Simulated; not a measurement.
# Na2F: one candidate structure, part 3 of 4

Aim: relax Na2F from this start, anti-CaC2 type (I4/mmm, No. 139), and see where it ends.

DFT PBE, scalar-relativistic, plane waves, PAW. The steps go on from the part before.

**7. Rattled and relaxed without symmetry (candidate A)**

Atoms are moved at random (σ = 0.15 Å a coordinate) and the cell is strained at random by about 1.5 %.

File input.yaml:

```yaml
crystal:
  lattice:
    - [-2.9658265984, 3.0350420592, -0.0689065456]
    - [2.9585568994, 3.0277723602, 0.0766677822]
    - [1.3395584428, -1.525163936, -6.0415073914]
  atoms:
    - { symbol: Na, position: [0.847237007, 0.4882967823, 0.7584939131] }
    - { symbol: Na, position: [0.3183714529, 1.0145106147, 0.7710651816] }
    - { symbol: Na, position: [0.1578367709, 0.5007402866, 0.2120854472] }
    - { symbol: Na, position: [0.6199337408, 1.0211788291, 0.2561728475] }
    - { symbol: F, position: [0.993091107, -0.0219514843, 0.9740209378] }
    - { symbol: F, position: [0.5635299214, 0.4972249716, 0.0281616728] }
basis:
  ecutwfc: 420
kpoints:
  mp_grid: { grid: [6, 6, 6] }
hamiltonian:
  xc: pbe
scf:
  occupations: { method: gaussian, width: 0.1 }
output:
  forces: true
  stress: true
  eigenvalues: true
relax:
  adjacent_minimum: "off"
  f_tol: 0.015
  max_steps: 120
  cell: { stress_tol: 0.15 }
```

Command:

```
dft run input.yaml --threads 1 --pin off --max-ram 2560MiB --backend cpu --events-out ev --progress --plain --runs-dir out
```

Standard output:

```text
Warning: RAYON_NUM_THREADS=1 ignored (pool sized by the plan → 1); use --threads N
Engine: dft, x86_64-unknown-linux-gnu
Pseudopotentials: kind: paw
Pseudopotential: Na, paw, valence charge 9, recommended cutoff 420 eV (normal), Na.paw
Pseudopotential: F, paw, valence charge 7, recommended cutoff 420 eV (normal), F.paw
Functional definition: PBE
  parameter kappa = 0.804
  parameter beta = 0.06672455060314922
  exchange = pbe_x(kappa = kappa, mu = beta*pi^2/3)
  correlation = pbe_c(beta = beta)
Crystal: 6 atoms, lattice volume = 109.056 Å³
Basis set: ecut = 420 eV, 2111 PW (Γ), exchange–correlation on 60×60×90 points (8 copies of the dense FFT grid, shifted against one another)
Bands: 31, of which v1, the nominal top of the filled ones, is band 25 counted from 1 (24 counted from 0)
Symmetry: 1 space group operations
Space group: P1 (ITA 1), of the structure as read, at distance tolerance 4.8e-5 Å
k-points: 112 of 216 (time reversal used)
Non-local potential: Na, projectors of the file, l = 0: 3, l = 1: 2, l = 2: 1
Non-local potential: F, projectors of the file, l = 0: 2, l = 1: 2, l = 2: 1
PAW form: soft (Blöchl's): semilocal exchange-correlation on the pseudo side does not see the compensation charge
PAW one-centre angular grid: Na, 110 points (default); XC on 64 Gauss nodes
PAW one-centre angular grid: F, 110 points (default); XC on 64 Gauss nodes
Initial density: superposition of atomic densities (neutral atoms: chi_scale 0, normalization atom), corrected by the library's trained network
Initial wavefunctions: pseudopotential atomic-orbital guess
Functional: x = pbe(κ = 0.804, μ = 0.2195149727645171), c = pbe(β = 0.06672455060314922)
SCF iter   1: F=—  HF=-7566.207870 eV  |F-HF|=—  |Δ(HF+E_count)|=         —  Δρ=1.80e-3  dr2=1.17e-2  ethr=1.77e-3  ⟨swp⟩=5.9  Hψ=13863  notcnv=0  defer=12
preconditioner: auto → Kerker (q_TF=auto, 2.396 Å⁻¹)  [metal: Δε(μ)=0.018 eV  Ē_g=9.264 eV  σ=0.100 eV  W_gap=0.10  n_scr=26 (ndim 8)  ℏωp=13.3 eV  f_vac=0.000  D(μ)=0.72/eV (n_scr^D=2)]
SCF iter   2: F=—  HF=-7566.205082 eV  |F-HF|=—  |Δ(HF+E_count)|=   2.79e-3  Δρ=1.27e-3  dr2=8.22e-3  ethr=2.34e-5  ⟨swp⟩=1.0  Hψ=4368  notcnv=0  defer=12
SCF iter   3: F=—  HF=-7566.203491 eV  |F-HF|=—  |Δ(HF+E_count)|=   1.59e-3  Δρ=1.22e-3  dr2=4.12e-3  ethr=1.64e-5  ⟨swp⟩=2.4  Hψ=5435  notcnv=0  defer=12
SCF iter   4: F=—  HF=-7566.201936 eV  |F-HF|=—  |Δ(HF+E_count)|=   1.56e-3  Δρ=6.93e-4  dr2=7.14e-4  ethr=8.25e-6  ⟨swp⟩=2.4  Hψ=4565  notcnv=0  defer=12
SCF iter   5: F=—  HF=-7566.201835 eV  |F-HF|=—  |Δ(HF+E_count)|=   1.01e-4  Δρ=3.82e-4  dr2=1.17e-4  ethr=1.43e-6  ⟨swp⟩=2.1  Hψ=5794  notcnv=0  defer=12
SCF iter   6: F=—  HF=-7566.201784 eV  |F-HF|=—  |Δ(HF+E_count)|=   5.11e-5  Δρ=2.24e-4  dr2=4.39e-5  ethr=2.33e-7  ⟨swp⟩=2.0  Hψ=5911  notcnv=0  defer=12
SCF iter   7: F=—  HF=-7566.201842 eV  |F-HF|=—  |Δ(HF+E_count)|=   5.81e-5  Δρ=7.15e-5  dr2=5.61e-6  ethr=8.78e-8  ⟨swp⟩=2.0  Hψ=6046  notcnv=0  defer=14
SCF iter   8: F=—  HF=-7566.201841 eV  |F-HF|=—  |Δ(HF+E_count)|=   9.62e-7  Δρ=3.79e-5  dr2=1.14e-6  ethr=1.12e-8  ⟨swp⟩=3.0  Hψ=6110  notcnv=0  defer=15
SCF iter   9: F=—  HF=-7566.201841 eV  |F-HF|=—  |Δ(HF+E_count)|=   1.68e-7  Δρ=2.00e-5  dr2=3.10e-7  ethr=2.27e-9  ⟨swp⟩=2.4  Hψ=5523  notcnv=0  defer=15
SCF iter  10: F=-7566.201841 eV  HF=-7566.201841 eV  |F-HF|=4.01e-9  |Δ(HF+E_count)|=   4.99e-8  Δρ=3.18e-6  dr2=2.17e-8  ethr=2.00e-10  ⟨swp⟩=8.4  Hψ=12568  notcnv=0
SCF 1 converged in 10 iterations: F = -7566.201841 eV  dr2 = 2.17e-8
relax step   1: F+E_penalty+E_count = -7566.20184091 eV  Δ(F+E_penalty+E_count) = +0.000e0 eV  max|allowed force component| = 5.662e-1 eV/Å  Δτ_max = 0.0000 Å  P = +1.388 GPa  Ω = 109.056 Å³  (10 SCF iters, dr2 threshold 1.00e-7 eV, accepted)
[... from here on, the SCF cycles and remarks between the steps are left out ...]
relax step   2: F+E_penalty+E_count = -7566.33399095 eV  Δ(F+E_penalty+E_count) = -1.322e-1 eV  max|allowed force component| = 3.530e-1 eV/Å  Δτ_max = 0.1750 Å  P = +1.124 GPa  Ω = 108.470 Å³  energy of the carried Pulay correction = +7.764e-4 eV  (11 SCF iters, dr2 threshold 6.00e-7 eV, accepted)
relax step   3: F+E_penalty+E_count = -7566.43122264 eV  Δ(F+E_penalty+E_count) = -9.723e-2 eV  max|allowed force component| = 9.593e-2 eV/Å  Δτ_max = 0.1515 Å  P = -0.024 GPa  Ω = 113.234 Å³  energy of the carried Pulay correction = -5.413e-3 eV  (11 SCF iters, dr2 threshold 6.00e-7 eV, accepted)
relax step   4: F+E_penalty+E_count = -7566.48639472 eV  Δ(F+E_penalty+E_count) = -5.517e-2 eV  max|allowed force component| = 1.032e-1 eV/Å  Δτ_max = 0.0992 Å  P = +0.030 GPa  Ω = 113.878 Å³  energy of the carried Pulay correction = -6.229e-3 eV  (10 SCF iters, dr2 threshold 6.00e-7 eV, accepted)
relax step   5: F+E_penalty+E_count = -7566.55086786 eV  Δ(F+E_penalty+E_count) = -6.447e-2 eV  max|allowed force component| = 1.084e-1 eV/Å  Δτ_max = 0.1434 Å  P = +0.413 GPa  Ω = 114.224 Å³  energy of the carried Pulay correction = -6.666e-3 eV  (10 SCF iters, dr2 threshold 6.00e-7 eV, accepted)
relax step   6: F+E_penalty+E_count = -7566.55060242 eV  Δ(F+E_penalty+E_count) = +2.654e-4 eV  max|allowed force component| = 7.456e-2 eV/Å  Δτ_max = 0.1233 Å  P = -0.282 GPa  Ω = 114.670 Å³  energy of the carried Pulay correction = -7.227e-3 eV  (7 SCF iters, dr2 threshold 6.00e-7 eV, accepted)
relax step   7: F+E_penalty+E_count = -7566.56216005 eV  Δ(F+E_penalty+E_count) = -1.156e-2 eV  max|allowed force component| = 4.373e-2 eV/Å  Δτ_max = 0.0797 Å  P = +0.154 GPa  Ω = 114.828 Å³  energy of the carried Pulay correction = -7.425e-3 eV  (7 SCF iters, dr2 threshold 6.00e-7 eV, accepted)
relax step   8: F+E_penalty+E_count = -7566.58719702 eV  Δ(F+E_penalty+E_count) = -2.504e-2 eV  max|allowed force component| = 8.687e-2 eV/Å  Δτ_max = 0.1885 Å  P = -0.404 GPa  Ω = 113.612 Å³  energy of the carried Pulay correction = -5.893e-3 eV  (10 SCF iters, dr2 threshold 6.00e-7 eV, accepted)
relax step   9: F+E_penalty+E_count = -7566.56855584 eV  Δ(F+E_penalty+E_count) = +1.864e-2 eV  max|allowed force component| = 1.873e-1 eV/Å  Δτ_max = 0.1925 Å  P = +0.280 GPa  Ω = 108.445 Å³  energy of the carried Pulay correction = +8.088e-4 eV  (11 SCF iters, dr2 threshold 6.00e-7 eV, rejected (line search))
relax step  10: F+E_penalty+E_count = -7566.61423219 eV  Δ(F+E_penalty+E_count) = -2.704e-2 eV  max|allowed force component| = 5.016e-2 eV/Å  Δτ_max = 0.0603 Å  P = -0.228 GPa  Ω = 112.037 Å³  energy of the carried Pulay correction = -3.883e-3 eV  (10 SCF iters, accepted)
relax step  11: F+E_penalty+E_count = -7566.62201735 eV  Δ(F+E_penalty+E_count) = -7.785e-3 eV  max|allowed force component| = 6.328e-3 eV/Å  Δτ_max = 0.0302 Å  P = -0.000 GPa  Ω = 110.563 Å³  energy of the carried Pulay correction = -1.977e-3 eV  (9 SCF iters, dr2 threshold 6.00e-7 eV, accepted)
relax step  12: F+E_penalty+E_count = -7566.62117668 eV  Δ(F+E_penalty+E_count) = +8.407e-4 eV  max|allowed force component| = 2.837e-2 eV/Å  Δτ_max = 0.0168 Å  P = -0.062 GPa  Ω = 110.650 Å³  energy of the carried Pulay correction = -2.089e-3 eV  (12 SCF iters, rejected (line search))
relax step  13: F+E_penalty+E_count = -7566.62229652 eV  Δ(F+E_penalty+E_count) = -2.792e-4 eV  max|allowed force component| = 6.220e-3 eV/Å  Δτ_max = 0.0061 Å  P = -0.010 GPa  Ω = 110.492 Å³  energy of the carried Pulay correction = -1.884e-3 eV  (11 SCF iters, accepted)
relax step  14: F+E_penalty+E_count = -7566.81134794 eV  Δ(F+E_penalty+E_count) = -1.891e-1 eV  max|allowed force component| = 4.265e-3 eV/Å  Δτ_max = 0.0000 Å  P = +1.968 GPa  Ω = 110.492 Å³  stress off target by 5.16e0 GPa  SCF on the basis re-selected at this cell (its energy is not comparable with the rows above)  (7 SCF iters)
relax step  15: F+E_penalty+E_count = -7566.86311864 eV  Δ(F+E_penalty+E_count) = -5.177e-2 eV  max|allowed force component| = 2.459e-2 eV/Å  Δτ_max = 0.0128 Å  P = +1.786 GPa  Ω = 111.123 Å³  energy of the carried Pulay correction = -8.993e-4 eV  (5 SCF iters, dr2 threshold 6.00e-7 eV, accepted)
relax step  16: F+E_penalty+E_count = -7566.93009791 eV  Δ(F+E_penalty+E_count) = -6.698e-2 eV  max|allowed force component| = 2.508e-2 eV/Å  Δτ_max = 0.0098 Å  P = +1.232 GPa  Ω = 113.316 Å³  energy of the carried Pulay correction = -3.846e-3 eV  (6 SCF iters, dr2 threshold 6.00e-7 eV, accepted)
relax step  17: F+E_penalty+E_count = -7567.01265090 eV  Δ(F+E_penalty+E_count) = -8.255e-2 eV  max|allowed force component| = 1.113e-2 eV/Å  Δτ_max = 0.0231 Å  P = +1.081 GPa  Ω = 113.800 Å³  energy of the carried Pulay correction = -4.631e-3 eV  (5 SCF iters, dr2 threshold 6.00e-7 eV, accepted)
relax step  18: F+E_penalty+E_count = -7567.05695358 eV  Δ(F+E_penalty+E_count) = -4.430e-2 eV  max|allowed force component| = 1.527e-2 eV/Å  Δτ_max = 0.0118 Å  P = +0.208 GPa  Ω = 116.376 Å³  energy of the carried Pulay correction = -8.090e-3 eV  (6 SCF iters, dr2 threshold 6.00e-7 eV, accepted)
relax step  19: F+E_penalty+E_count = -7567.05821027 eV  Δ(F+E_penalty+E_count) = -1.257e-3 eV  max|allowed force component| = 4.141e-3 eV/Å  Δτ_max = 0.0113 Å  P = -0.020 GPa  Ω = 117.186 Å³  energy of the carried Pulay correction = -9.144e-3 eV  (5 SCF iters, dr2 threshold 6.00e-7 eV, accepted)
relax step  20: F+E_penalty+E_count = -7567.11735132 eV  Δ(F+E_penalty+E_count) = -5.914e-2 eV  max|allowed force component| = 5.385e-3 eV/Å  Δτ_max = 0.0000 Å  P = +0.702 GPa  Ω = 117.186 Å³  stress off target by 1.76e0 GPa  SCF on the basis re-selected at this cell (its energy is not comparable with the rows above)  (7 SCF iters)
relax step  21: F+E_penalty+E_count = -7567.13501485 eV  Δ(F+E_penalty+E_count) = -1.766e-2 eV  max|allowed force component| = 9.682e-4 eV/Å  Δτ_max = 0.0058 Å  P = +0.346 GPa  Ω = 118.989 Å³  energy of the carried Pulay correction = -2.428e-3 eV  (6 SCF iters, dr2 threshold 6.00e-7 eV, accepted)
relax step  22: F+E_penalty+E_count = -7567.13728509 eV  Δ(F+E_penalty+E_count) = -2.270e-3 eV  max|allowed force component| = 2.533e-3 eV/Å  Δτ_max = 0.0078 Å  P = +0.040 GPa  Ω = 120.611 Å³  energy of the carried Pulay correction = -4.910e-3 eV  (6 SCF iters, dr2 threshold 6.00e-7 eV, accepted)
relax step  23: F+E_penalty+E_count = -7567.14457141 eV  Δ(F+E_penalty+E_count) = -7.286e-3 eV  max|allowed force component| = 2.329e-3 eV/Å  Δτ_max = 0.0000 Å  P = +0.088 GPa  Ω = 120.611 Å³  stress off target by 2.57e-1 GPa  SCF on the basis re-selected at this cell (its energy is not comparable with the rows above)  (6 SCF iters)
relax step  24: F+E_penalty+E_count = -7567.14449002 eV  Δ(F+E_penalty+E_count) = +8.139e-5 eV  max|allowed force component| = 1.424e-2 eV/Å  Δτ_max = 0.0078 Å  P = +0.035 GPa  Ω = 121.099 Å³  energy of the carried Pulay correction = -5.967e-4 eV  (6 SCF iters, dr2 threshold 1.65e-7 eV, accepted)
relax step  25: F+E_penalty+E_count = -7567.14514879 eV  Δ(F+E_penalty+E_count) = -6.588e-4 eV  max|allowed force component| = 1.427e-2 eV/Å  Δτ_max = 0.0000 Å  P = +0.038 GPa  Ω = 121.099 Å³  stress off target by 6.56e-2 GPa  SCF on the basis re-selected at this cell (its energy is not comparable with the rows above)  (5 SCF iters)
basis re-selected at this cell: Δ(F+E_penalty+E_count) = -6.588e-4 eV, ΔP = +0.003 GPa vs the last step (what re-selecting the basis moved, of the pressure what is left beyond the Pulay correction that the steps carried, after the strain that the cell walked since its last selection, with what the two solves' SCF thresholds leave and, on support functions, any second-order correction that the steps lacked; it is no measure of the basis error at this ecutwfc). This SCF's stress stands 6.56e-2 GPa from its target on what of the cell is left free (relax.cell.stress_tol is 1.50e-1 GPa) and its largest allowed force component is 1.43e-2 eV/Å (relax.f_tol is 1.50e-2 eV/Å): within both
SCF converged after 5 iterations
Free energy (F): -7567.145149 eV
Harris-Foulkes:  -7567.145149 eV  (|F-HF|=1.01e-10)
Internal energy: -7567.140527 eV  (E = F + TS)
E sigma→0 (E₀):  -7567.142838 eV
Entropy (-TS):   -0.004622 eV (-0.770 meV/atom)
Fermi energy:    4.016103 eV
--- Per-component energies (eV) ---
  E_band       = -997.798077
  E_kinetic    = 897.370039
  E_local      = -7058.319123  (includes V_loc(G=0)·N_el)
  E_nonlocal   = 607.174091
  E_hartree    = 2626.729854
  E_xc         = -316.898068
  E_vxc        = -406.628161  (∫ρ·V_xc dr)
  E_paw        = -1453.210025  (= ΣΔE_a)
  E_vpaw       = -290.857847  (= ΣTr[D̂ρ^β])
  E_aug_tail   = 0.004208  (compensation charges beyond the density's cutoff)
  E_ewald      = -2869.991504
  E_smearing   = -0.004622  (= −TS)
  E_closure    = -0.000000  (closes the sum)
  Σ components = -7567.145149   (vs F -7567.145149, Δ=0.00e0)
--- Forces (eV/Å), atoms counted from 1 ---
  atom   1  Na    -0.00376172     0.00269919     0.01136879
  atom   2  Na     0.00391055    -0.00300738     0.01164491
  atom   3  Na     0.00233372    -0.00322966    -0.00878559
  atom   4  Na    -0.00254143     0.00355824    -0.01426710
  atom   5  F      0.00155071    -0.00221189     0.00077356
  atom   6  F     -0.00149177     0.00219144    -0.00073465
  max |Σ_I F_I| component: 7.51e-8 eV/Å
--- Stress (GPa, compression-positive) ---
        0.031881      -0.021756       0.008481
       -0.021756       0.031248      -0.010458
        0.008481      -0.010458       0.050911
  P = ⅓ Tr σ = 0.0380 GPa (0.380 kbar)
--- Band table (eV; the first three rows and the last of 112) ---
  k-point 0: bands = ["-49.0582", "-49.0533", "-49.0514", "-49.0496", "-21.2590", "-21.2477", "-21.0233", "-20.9784", "-20.9631", "-20.9604", "-20.9570", "-20.9567", "-20.9499", "-20.9497", "-20.9421", "-20.9326", "-20.2528", "-20.1829", "-2.6867", "-2.3798", "-2.0914", "-1.9072", "-1.7406", "-1.7391", "1.4238", "5.4562", "6.2984", "6.6565", "6.8245", "8.4959", "9.4630"]
[... 3 lines left out ...]
--- Relaxed structure (21 steps of the walk, 19 accepted, 4 SCFs on fresh bases) ---
  F+E_penalty+E_count = -7567.14514879 eV   max|allowed force component| = 1.427e-2 eV/Å   (the final SCF, on the basis selected at the relaxed cell)
  cell:  # Å, volume = 121.0988 Å³
    - [-4.205358410945268, 4.185798360573858, -0.3836382357757868]
    - [2.417611589276509, 2.429315135410293, 0.006053231683260066]
    - [1.6927963542421947, -1.6733832140858862, -5.801046261738086]
  atoms:
    - { symbol: Na, position: [0.756489932467021, 0.5000474638465966, 0.7715175349941711] }
    - { symbol: Na, position: [0.25674089325224014, 0.9997108368467126, 0.7713080778862967] }
    - { symbol: Na, position: [0.2436924377498092, 0.5002903817133667, 0.22877689549629102] }
    - { symbol: Na, position: [0.7430708223238077, 0.9999553937706837, 0.2283949481243216] }
    - { symbol: F, position: [1.000182376180673, 0.00014743229653956576, 1.000087731322824] }
    - { symbol: F, position: [0.49982353802644897, 0.4998484915261006, -8.518782390472268e-5] }
```

Run time: 11 min. Hardware: 1 thread of Intel Xeon Platinum 8488C (Sapphire Rapids), shared host; peak memory 0.6 GiB.

The steps of the relaxation:

```csv
step,energy from step 1 (eV/cell),largest force component (eV/Å),pressure (GPa),volume (Å³)
1,0.0000,0.5662,1.39,109.06
2,-0.1322,0.3530,1.12,108.47
3,-0.2294,0.0959,-0.02,113.23
4,-0.2846,0.1032,0.03,113.88
5,-0.3490,0.1084,0.41,114.22
6,-0.3488,0.0746,-0.28,114.67
7,-0.3603,0.0437,0.15,114.83
8,-0.3854,0.0869,-0.40,113.61
9,-0.3667,0.1873,0.28,108.45
10,-0.4124,0.0502,-0.23,112.04
11,-0.4202,0.0063,0.00,110.56
12,-0.4193,0.0284,-0.06,110.65
13,-0.4205,0.0062,-0.01,110.49
14,-0.6095,0.0043,1.97,110.49
15,-0.6613,0.0246,1.79,111.12
16,-0.7283,0.0251,1.23,113.32
17,-0.8108,0.0111,1.08,113.80
18,-0.8551,0.0153,0.21,116.38
19,-0.8564,0.0041,-0.02,117.19
20,-0.9155,0.0054,0.70,117.19
21,-0.9332,0.0010,0.35,118.99
22,-0.9354,0.0025,0.04,120.61
23,-0.9427,0.0023,0.09,120.61
24,-0.9426,0.0142,0.04,121.10
25,-0.9433,0.0143,0.04,121.10
```

Step 1 is the start. Steps 14, 20, 23, 25 each repeat the geometry before them on a plane-wave basis chosen anew, so the energy can jump there without any move. Steps 9, 12 were tried and not accepted.

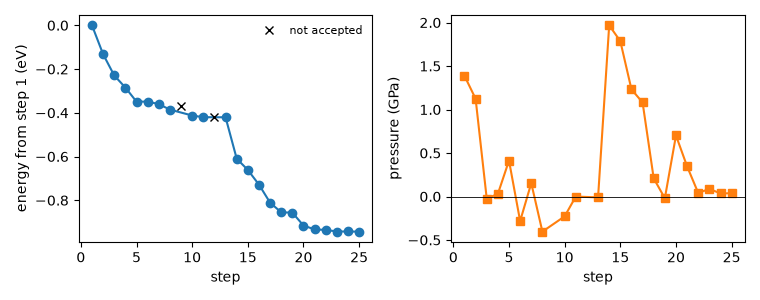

Energy and pressure along the relaxation.

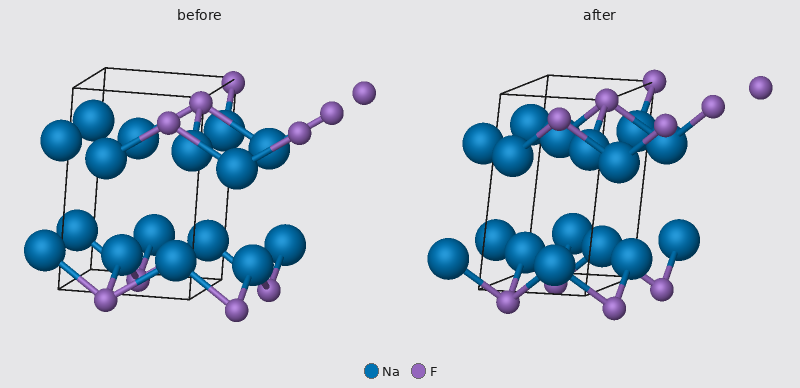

The structure before (left) and after (right) the relaxation, drawn at the same scale.

|  | before | after | change |
| --- | --- | --- | --- |
| a (Å) | 4.244 | 5.946 | +40.1 % |
| b (Å) | 4.234 | 3.427 | -19.1 % |
| c (Å) | 6.373 | 6.270 | -1.6 % |
| α (°) | 92.37 | 90.02 | -2.5 % |
| β (°) | 107.61 | 108.61 | +0.9 % |
| γ (°) | 88.69 | 90.00 | +1.5 % |
| volume (Å³/atom) | 18.18 | 20.18 | +11.0 % |
| shortest distance (Å) | 2.170 | 2.400 | +10.6 % |
| space group (0.01 Å) | P1 | C2/m | changed |

Against the unmoved cell on the same mesh the energy changed by -121.9 meV/atom and the volume by +9.4 %; the space group found is R-3m at a tolerance of 0.1 Å. It fell into a lower structure: the start was a saddle or a shallow minimum. That structure is relaxed properly next.

**8. A first look at the start (the lower structure)**

File input.yaml:

```yaml
crystal:
  lattice:
    - [1.7157283445, 0.9905762215, 5.9425748383]
    - [-1.7157283445, 0.9905762215, 5.9425748383]
    - [0.0, -1.9811524431, 5.9425748383]
  atoms:
    - { symbol: Na, position: [0.7428619028, 0.7428619028, 0.7428619028] }
    - { symbol: Na, position: [0.2571380972, 0.2571380972, 0.2571380972] }
    - { symbol: F, position: [0.0, 0.0, 0.0] }
basis:
  ecutwfc: 420
kpoints:
  mp_grid: { grid: [6, 6, 6] }
hamiltonian:
  xc: pbe
scf:
  occupations: { method: gaussian, width: 0.1 }
  lower_state_search: "off"
output:
  forces: true
  stress: true
  eigenvalues: true
```

Command:

```
dft run input.yaml --threads 1 --pin off --max-ram 2560MiB --backend cpu --events-out ev --progress --plain --runs-dir out
```

Standard output (excerpt; [...] marks lines left out):

```text
[...]
SCF converged after 6 iterations
Free energy (F): -3783.588156 eV
[...]
E sigma→0 (E₀):  -3783.586557 eV
Entropy (-TS):   -0.003196 eV (-1.065 meV/atom)
Fermi energy:    3.791807 eV
[...]
--- Forces (eV/Å), atoms counted from 1 ---
  atom   1  Na     0.00000000    -0.00000000     0.01006108
  atom   2  Na     0.00000000     0.00000000    -0.01006108
  atom   3  F     -0.00000000    -0.00000000     0.00000000
[...]
--- Stress (GPa, compression-positive) ---
       -0.013220       0.000000       0.000000
        0.000000      -0.013220      -0.000000
        0.000000      -0.000000       0.022874
  P = ⅓ Tr σ = -0.0012 GPa (-0.012 kbar)
--- Band table (eV; the first three rows and the last of 32) ---
  k-point 0: bands = ["-49.0634", "-49.0582", "-21.2520", "-20.9625", "-20.9625", "-20.9555", "-20.9555", "-20.9384", "-20.2569", "-2.3821", "-1.7435", "-1.7435", "1.4195", "6.6515", "6.8177", "15.3007", "16.4419"]
[...]
```

It took 1.3 s on 1 thread of Intel Xeon Platinum 8488C (Sapphire Rapids), shared host; peak memory 0.34 GiB.

The probe gives pressure 0.0 GPa, largest force 0.01 eV/Å, gap on this mesh none (metal). By this gap the next run takes a mesh of 18×18×18.

(Continued in part 4 of 4.)
